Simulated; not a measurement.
# How bonds meet in amorphous Ta₂O₅

Amorphous Ta₂O₅ at 7.20 g/cm³. 77 atoms were held at 3200 K for 0.7 ps with the machine-learned potential MACE-MP-0b2 and cooled to 300 K within 2.7 ps, a quench that leaves the atoms little time to order. After that the atoms were relaxed with PBE in the fixed cell.

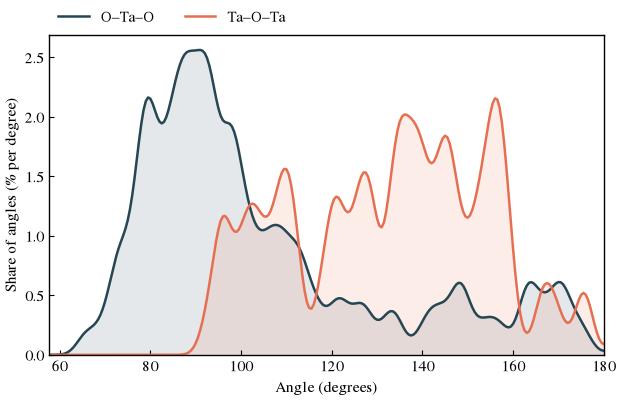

The O–Ta–O angles average 104.9° with a standard deviation of 27.8°; 12 of the 22 Ta atoms have six neighbours, 9 five and 1 four, counted to 2.7 Å. The Ta–O–Ta angles average 132.5° with a standard deviation of 21.4°. The curves are smoothed by 2°.

Values given without a source come from calculations.

Measured cost: 1.8 min on 4 threads of Arm Neoverse V1, shared host (relaxation of atoms, PBE, Ta2O5, 77 atoms, k-mesh 1×1×1, cutoff 420 eV).
